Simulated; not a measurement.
# Decaying states in the gap of CsPbBr2F, part 2 of 3

A new crystal, CsPbBr2F: structure, gap and complex bands. It is built by putting F for part of the Br in the CsPbBr3 structure of space group Pm-3m, with the volume rescaled by atomic radii. The parent structure comes from the Materials Project.

PBE DFT, plane waves, PAW files (the session's first sound run).

So far, gap on the k-mesh (eV): step 3 (band edges) 2.05.

The structure was built from a prototype and need not be the compound's stable phase.

**4. Decaying states in the gap, plane (100), k-mesh 4×6×4**

This step: PBE DFT, plane waves, PAW files; complex bands by layer matching along the plane's normal.

The same crystal is laid in a cell whose first two vectors span the (100) plane (indices of the standard conventional cell, whose axes can be ordered otherwise than in the bulk input). At fixed energy and wavevector in the plane the solver finds all kz, real and complex. A few wavevectors are listed, (0, 0) and (-0.5, -0.5) in units of the plane's reciprocal vectors; the slowest state needn't be among them.

Contents of input.yaml:

```yaml
crystal:
  lattice:
    - [6.141249599, 0.0, 0.0]
    - [0.0, 4.791514736, 0.0]
    - [0.0, 0.0, 6.141249599]
  atoms:
    - { symbol: Cs, position: [0.0, 0.0, 0.0] }
    - { symbol: Pb, position: [0.5, 0.5, 0.5] }
    - { symbol: Br, position: [0.0, 0.5, 0.5] }
    - { symbol: Br, position: [0.5, 0.5, 0.0] }
    - { symbol: F, position: [0.5, 0.0, 0.5] }
kpoints:
  mp_grid: { grid: [4, 6, 4] }
scf:
  occupations: { method: fixed }
hamiltonian:
  xc: pbe
output:
  eigenvalues: true
  transmission:
    leads: [[0, 0]]
    kpoints: [[0.0, 0.0], [-0.5, -0.5]]
    e_range: [-1.0, 3.05]
    de: 0.08
```

Started as:

```
> dft run input.yaml --threads 2 --pin off --max-ram 4096MiB --backend cpu --events-out ev --progress --plain --runs-dir out
```

Numbers of over 12 decimals in the logs are rounded to 6 here.

Output:

```text
[...]
Crystal: 5 atoms, lattice volume = 180.712 Å³
Basis set: ecut = 420 eV, 3485 PW (Γ)
Bands: 27, of which v1, the nominal top of the filled ones, is band 22 counted from 1 (21 counted from 0)
Symmetry: 16 space group operations
[...]
k-points: 24 of 96
[...]
SCF iter   1: F=—  HF=-23957.655767 eV  |F-HF|=—  |Δ(HF+E_count)|=         —  Δρ=9.71e-4  dr2=2.08e-3  ethr=1.77e-3  ⟨swp⟩=5.0  Hψ=2533  notcnv=0  defer=64
[...]
SCF iter   6: F=-23957.656612 eV  HF=-23957.656612 eV  |F-HF|=3.77e-8  |Δ(HF+E_count)|=   1.70e-6  Δρ=3.34e-6  dr2=1.78e-8  ethr=2.27e-10  ⟨swp⟩=10.0  Hψ=3380  notcnv=0
SCF 1 converged in 6 iterations: F = -23957.656612 eV  dr2 = 1.78e-8
[...]
transmission: 12 of 24 steps passed
transmission: 24 of 24 steps passed
SCF converged after 6 iterations
Free energy (F): -23957.656612 eV
[...]
Internal energy: -23957.656612 eV  (E = F + TS)
E sigma→0 (E₀):  -23957.656612 eV
Fermi energy:    3.404846 eV
[...]
--- Band table (eV; the first three rows and the last of 24) ---
  k-point 0: bands = [... 18 lower, 1.5908, 1.5908, 1.6723, 1.7742, 6.8950, 7.7490, 8.4154, 8.5588, ... 1 higher]
  k-point 1: bands = [... 18 lower, 1.5146, 1.5702, 1.6600, 1.7396, 7.1825, 7.6262, 8.1841, 8.3311, ... 1 higher]
  k-point 2: bands = [... 18 lower, 1.4329, 1.6400, 1.7136, 2.0975, 6.1119, 7.9028, 8.2812, 8.4254, ... 1 higher]
  k-point 23: bands = [... 18 lower, 1.5635, 1.5635, 1.8294, 3.4048, 5.4544, 5.4544, 6.0495, 8.7362, ... 1 higher]
--- Transmission ---
  basis      : 253 plane waves across, 12 finite elements along
  points     : 2, as listed
  energies   : 51 from -1.000000 to 3.000000 eV about the Fermi level, 0.080000 eV apart; the leads are filled to 1.024770 eV, and channels, transmission and decay are at 1.000000 eV
  crystal 0  : Cs1Br2Pb1F1, at the sites [0, 0], period 6.1412 Å: whole cells are its period
    offset         : up to 0.0000 Å between an atom of the period and one for which it stands
    channels       : 0.000000e0 a spin
    conductance    : none, the energies end too early or step too widely for 300 K: set another output.transmission.e_range or a lower de, or, where they end at an eighth of basis.ecutwfc, a higher one
    slowest decay  : 0.1291 /Å at (-0.5000, -0.5000)
```

Elapsed: 54 s, on 2 threads of Arm Neoverse V2, shared host; peak memory 0.84 GiB; 84 s of CPU time.

This step gave:

```yaml
free_energy: -23957.6566 eV
fermi_energy: 3.405 eV
gap_on_the_k_mesh: 2.050 eV
level_to_which_the_leads_are_filled: 1.025 eV from the Fermi level
decay_constant_at_the_filling_level_zone_centre: 0.1942 Å⁻¹
decay_constant_at_the_filling_level_slowest_listed_point: 0.1291 Å⁻¹
```

K parallel (0, 0); values up to 1.5 1/Å, a degenerate pair printed once or twice; energies at which all values exceed this have no row. Im kz of the slowest decaying states against energy, zero at the highest filled level on the SCF mesh:

```csv
energy (eV),decay 1 (Å⁻¹),decay 2 (Å⁻¹),decay 3 (Å⁻¹),decay 4 (Å⁻¹)
-1.000,0.120,0.381,0.521,0.531
-0.520,0.170,0.417,0.580,0.591
-0.040,0.192,0.431,0.611,0.620
0.520,0.199,0.430,0.628,0.633
1.000,0.194,0.418,0.631,0.633
1.480,0.178,0.396,0.626,0.626
1.960,0.149,0.363,0.612,0.615
2.520,0.0805,0.307,0.568,0.589
3.000,0.231,0.496,0.564,0.568
```

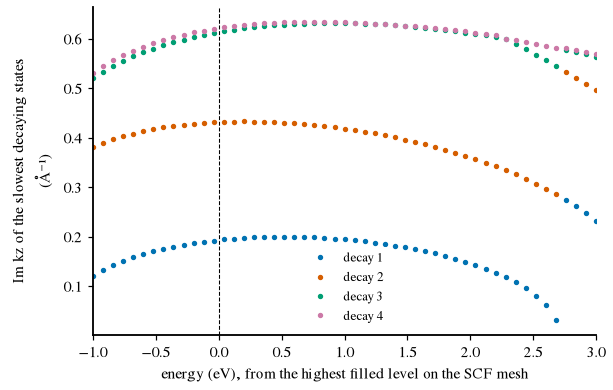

Im kz of the slowest decaying states against energy.

K parallel (-0.5, -0.5); values up to 1.5 1/Å, a degenerate pair printed once or twice; energies at which all values exceed this have no row. Table of Im kz of the slowest decaying states by energy, zero at the highest filled level on the SCF mesh:

```csv
energy (eV),decay 1 (Å⁻¹),decay 2 (Å⁻¹),decay 3 (Å⁻¹),decay 4 (Å⁻¹)
-1.000,0.313,0.404,0.444,0.452
-0.520,0.370,0.482,0.496,0.700
-0.040,0.392,0.490,0.519,0.695
0.520,0.122,0.388,0.475,0.532
1.000,0.129,0.361,0.443,0.534
1.480,0.110,0.300,0.393,0.529
1.960,0.0484,0.138,0.318,0.518
2.520,0.0778,0.145,0.498,0.561
3.000,0.303,0.474,0.520,0.663
```

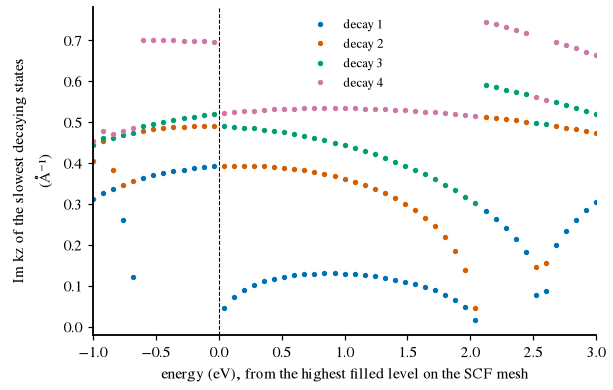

Im kz of the slowest decaying states, plotted against energy.

At the listed wavevectors the last open channel is at -0.04 eV and the next at +2.12 eV on the grid. At +1.00 eV, the grid energy nearest the filling level (the middle of the gap on the SCF mesh), the slowest state at the listed wavevectors decays with κ = 0.129 Å⁻¹, its amplitude falling by e over 7.7 Å. Through 1 nm of this crystal that state's transmission falls by exp(−2 × 0.129 Å⁻¹ × 10 Å) = 0.076.

**5. Decaying states in the gap, plane (001), k-mesh 4×4×6**

The same for the (001) plane, at (0, 0) and (-0.5, -0.5), to see how the decay depends on direction.

input.yaml, the sections that differ from step 4:

```yaml
crystal:
  lattice:
    - [6.141249599, 0.0, 0.0]
    - [0.0, 6.141249599, 0.0]
    - [0.0, 0.0, 4.791514736]
  atoms:
    - { symbol: Cs, position: [0.0, 0.0, 0.0] }
    - { symbol: Pb, position: [0.5, 0.5, 0.5] }
    - { symbol: Br, position: [0.5, 0.0, 0.5] }
    - { symbol: Br, position: [0.0, 0.5, 0.5] }
    - { symbol: F, position: [0.5, 0.5, 0.0] }
kpoints:
  mp_grid: { grid: [4, 4, 6] }
# scf, hamiltonian, output: as in step 4
```

Output:

```text
[...]
Crystal: 5 atoms, lattice volume = 180.712 Å³
Basis set: ecut = 420 eV, 3485 PW (Γ)
Bands: 27, of which v1, the nominal top of the filled ones, is band 22 counted from 1 (21 counted from 0)
Symmetry: 16 space group operations
[...]
k-points: 24 of 96
[...]
SCF iter   1: F=—  HF=-23957.655805 eV  |F-HF|=—  |Δ(HF+E_count)|=         —  Δρ=9.71e-4  dr2=2.08e-3  ethr=1.77e-3  ⟨swp⟩=5.1  Hψ=2541  notcnv=0  defer=64
[...]
SCF iter   6: F=-23957.656612 eV  HF=-23957.656612 eV  |F-HF|=3.51e-8  |Δ(HF+E_count)|=   1.65e-6  Δρ=3.24e-6  dr2=1.64e-8  ethr=2.27e-10  ⟨swp⟩=9.8  Hψ=3366  notcnv=0
SCF 1 converged in 6 iterations: F = -23957.656612 eV  dr2 = 1.64e-8
[...]
transmission: 7 of 14 steps passed
transmission: 14 of 14 steps passed
SCF converged after 6 iterations
Free energy (F): -23957.656612 eV
[...]
Internal energy: -23957.656612 eV  (E = F + TS)
E sigma→0 (E₀):  -23957.656612 eV
Fermi energy:    3.404844 eV
[...]
--- Band table (eV; the first three rows and the last of 24) ---
  k-point 0: bands = [... 18 lower, 1.5908, 1.5908, 1.6723, 1.7742, 6.8950, 7.7490, 8.4154, 8.5588, ... 1 higher]
  k-point 1: bands = [... 18 lower, 1.5172, 1.5503, 1.5503, 1.6464, 7.3421, 8.0476, 8.5723, 8.9575, ... 1 higher]
  k-point 2: bands = [... 18 lower, 1.3615, 1.4136, 1.4698, 1.4698, 7.8513, 8.5357, 8.8884, 8.8884, ... 1 higher]
  k-point 23: bands = [... 18 lower, 1.5635, 1.5635, 1.8294, 3.4048, 5.4544, 5.4544, 6.0495, 8.7362, ... 1 higher]
--- Transmission ---
  basis      : 333 plane waves across, 7 finite elements along
  points     : 2, as listed
[...]
crystal 0  : Cs1F1Pb1Br2, at the sites [0, 0], period 4.7915 Å: whole cells are its period
[...]
channels       : 0.000000e0 a spin
[...]
slowest decay  : 0.2159 /Å at (-0.5000, -0.5000)
```

The job ended after 80 s (2 threads; peak memory 1 GiB; 2.3 min of CPU time).

Numbers from this step:

```
decay constant at the filling level, zone centre          : 0.2974 Å⁻¹
decay constant at the filling level, slowest listed point : 0.2159 Å⁻¹
```

K parallel (0, 0); values up to 1.5 1/Å, a degenerate pair printed once or twice; energies at which all values exceed this have no row. Im kz of the slowest decaying states against energy, zero at the highest filled level on the SCF mesh:

| energy (eV) | decay 1 (Å⁻¹) | decay 2 (Å⁻¹) | decay 3 (Å⁻¹) | decay 4 (Å⁻¹) |
| --- | --- | --- | --- | --- |
| -1.000 | 0.200 | 0.343 | 0.368 | 0.595 |
| -0.520 | 0.244 | 0.391 | 0.433 | 0.624 |
| -0.040 | 0.271 | 0.413 | 0.467 | 0.599 |
| 0.520 | 0.290 | 0.418 | 0.485 | 0.567 |
| 1.000 | 0.297 | 0.409 | 0.489 | 0.536 |
| 1.480 | 0.297 | 0.388 | 0.484 | 0.503 |
| 1.960 | 0.289 | 0.354 | 0.466 | 0.471 |
| 2.520 | 0.267 | 0.295 | 0.418 | 0.448 |
| 3.000 | 0.216 | 0.235 | 0.368 | 0.420 |

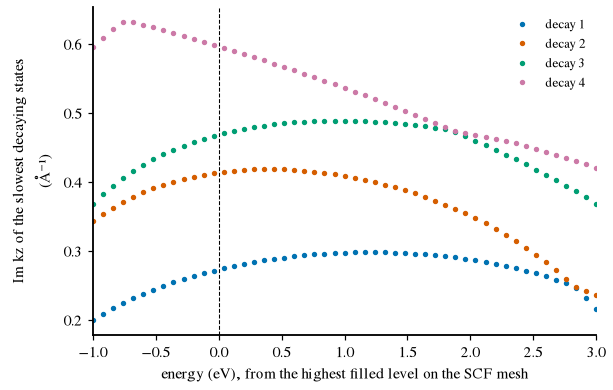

Im kz of the slowest decaying states, plotted against energy.

K parallel (-0.5, -0.5); values up to 1.5 1/Å, a degenerate pair printed once or twice; energies at which all values exceed this have no row. Im kz of the slowest decaying states against energy, zero at the highest filled level on the SCF mesh:

```csv
energy (eV),decay 1 (Å⁻¹),decay 2 (Å⁻¹),decay 3 (Å⁻¹),decay 4 (Å⁻¹)
-1.000,0.365,0.493,0.543,0.555
-0.520,0.586,0.597,0.603,0.625
-0.040,0.607,0.621,0.631,0.653
0.520,0.188,0.592,0.616,0.646
1.000,0.216,0.542,0.615,0.646
1.480,0.213,0.451,0.609,0.636
1.960,0.185,0.214,0.597,0.618
2.520,0.0882,0.307,0.574,0.577
3.000,0.523,0.540,0.549,0.615
```

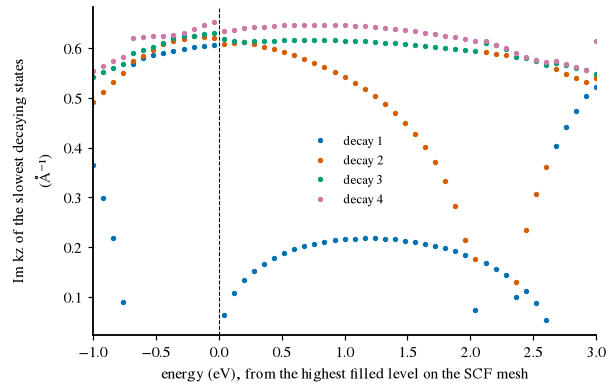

Im kz of the slowest decaying states against energy.

At the listed wavevectors the last open channel is at -0.04 eV and the next at +2.12 eV on the grid. At +1.00 eV, the grid energy nearest the filling level (the middle of the gap on the SCF mesh), the slowest state at the listed wavevectors decays with κ = 0.216 Å⁻¹, its amplitude falling by e over 4.6 Å; the first such run, plane (100), gave 0.129 Å⁻¹.

**6. A check of the settings**

This step: PBE DFT, plane waves, PAW files; complex bands by layer matching along the plane's normal; changed: scf.eigensolver.kind = "davidson", scf.occupations.method = "cold", scf.occupations.width = 0.3, kpoints.mp_grid.grid = [2, 3, 2].

This run repeats an earlier one, its twin (the complex run, plane (100)), with four settings changed (kpoints.mp_grid.grid, scf.occupations.method, scf.occupations.width, scf.eigensolver.kind; files written aside). It is meant to test how the run responds to these settings. Where the input is shown as a difference, that is against the step before, not the twin.

input.yaml, the sections that differ from step 5:

```yaml
crystal:
  lattice:
    - [6.141249599, 0.0, 0.0]
    - [0.0, 4.791514736, 0.0]
    - [0.0, 0.0, 6.141249599]
  atoms:
    - { symbol: Cs, position: [0.0, 0.0, 0.0] }
    - { symbol: Pb, position: [0.5, 0.5, 0.5] }
    - { symbol: Br, position: [0.0, 0.5, 0.5] }
    - { symbol: Br, position: [0.5, 0.5, 0.0] }
    - { symbol: F, position: [0.5, 0.0, 0.5] }
kpoints:
  mp_grid: { grid: [2, 3, 2] }
scf:
  occupations: { method: cold, width: 0.3 }
  eigensolver: { kind: davidson }
# hamiltonian, output: as in step 5
```

Output:

```text
[...]
Crystal: 5 atoms, lattice volume = 180.712 Å³
Basis set: ecut = 420 eV, 3485 PW (Γ)
Bands: 27, of which v1, the nominal top of the filled ones, is band 22 counted from 1 (21 counted from 0)
Symmetry: 16 space group operations
[...]
k-points: 6 of 12
[...]
SCF iter   1: F=—  HF=-23957.383624 eV  |F-HF|=—  |Δ(HF+E_count)|=         —  Δρ=2.47e-3  dr2=1.79e-2  ethr=1.77e-3  ⟨swp⟩=14.3  Hψ=774  notcnv=2  reapply=1
[...]
SCF iter   7: F=-23957.381228 eV  HF=-23957.381228 eV  |F-HF|=5.07e-9  |Δ(HF+E_count)|=   1.26e-8  S|Δr|=   1.92e-9  Δρ=4.90e-6  dr2=4.87e-8  ethr=2.25e-9  ⟨swp⟩=3.3  Hψ=333  notcnv=0
the search or the solves at the SCF's close seem to have found levels that the self-consistency loop had missed (the run counts 1). By its estimate they hold under 1e-12 electrons; where the run keeps them, the occupations were computed again with them
SCF 1 converged in 7 iterations: F = -23957.381228 eV  dr2 = 4.87e-8
[...]
transmission: 12 of 24 steps passed
transmission: 24 of 24 steps passed
SCF converged after 7 iterations
Stability not checked: this state was not tested for a lower state beside it, because cold or Methfessel-Paxton smearing, or corrected tetrahedra, fill the levels in a way that the test cannot read (fill_not_monotonic; see scf.lower_state_search)
Free energy (F): -23957.381228 eV
F+E_penalty+E_count: -23957.381228 eV  (lagrangian_ev)
[...]
Internal energy: -23957.381228 eV  (E = F + TS)
E sigma→0 (E₀):  -23957.381228 eV
Entropy (-TS):   0.000000 eV (0.000 meV/atom)
Fermi energy:    4.490065 eV
Step filling:    the computed levels leave a gap of 2.3897 eV = 8.0 smearing widths at the electron count; against every level under it full and every level over it empty, smearing changes F+E_penalty+E_count by +7.59e-8 meV and its σ→0 estimate by -3.40e-6 meV
[...]
--- Band table (eV; the first three rows and the last of 6) ---
  k-point 0: bands = [... 18 lower, 1.6550, 1.6550, 1.7314, 1.8412, 6.9229, 7.7640, 8.4255, 8.5821, ... 1 higher]
  k-point 1: bands = [... 18 lower, 1.4957, 1.7019, 1.7791, 2.1435, 6.0735, 7.9366, 8.2798, 8.4415, ... 1 higher]
  k-point 2: bands = [... 18 lower, 1.3582, 1.4760, 1.5334, 1.5334, 7.8168, 8.5633, 8.8683, 8.8683, ... 1 higher]
  k-point 5: bands = [... 18 lower, 1.6209, 1.6209, 1.8783, 3.1037, 5.4932, 5.4932, 6.6059, 9.0050, ... 1 higher]
--- Transmission ---
  basis      : 253 plane waves across, 12 finite elements along
  points     : 2, as listed
[...]
channels       : 0.000000e0 a spin
[...]
slowest decay  : 0.1255 /Å at (-0.5000, -0.5000)
```

It took 53 s on 2 threads; peak memory 0.83 GiB; 81 s of CPU time.

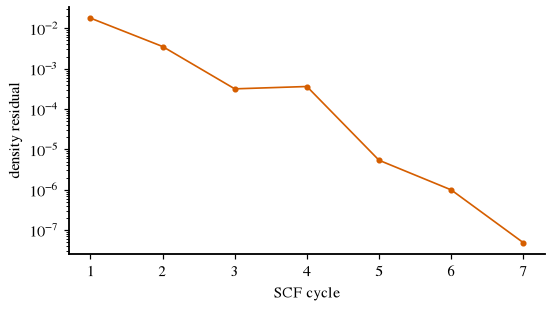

Residual by cycle in this run.

The run finished with changed settings (scf.eigensolver.kind = "davidson", scf.occupations.method = "cold", scf.occupations.width = 0.3 and kpoints.mp_grid.grid = [2, 3, 2]); it serves as a test.

The two runs compared:

```csv
quantity,this run,sound run,difference
free energy (eV),-23957.38,-23957.66,0.275
Fermi energy (eV),4.4901,3.4048,1.09
gap on the k-mesh (eV),2.3895,2.0495,0.340
level to which the leads are filled (eV from the Fermi level),0,1.0248,-1.02
"decay constant at the filling level, zone centre (Å⁻¹)",0.18945,0.19417,-0.00472
"decay constant at the filling level, slowest listed point (Å⁻¹)",0.1255,0.1291,-0.00360
```

One result that differs is the level to which the leads are filled, 0 eV from the Fermi level against 1.02 eV from the Fermi level.

(Part 2 of 3 ends here.)

[Logs are printed without paths, hosts, clocks, repeated set-up lines and the standing remarks that a program may print on its own settings, such as how far it seeks lower states.]

[Hosts, paths, dates, database ids (printed as entryN), source tags and the programs' standing remarks are cut or masked in the printed files.]

[New means built here by substitution; the compound itself may be known and measured.]
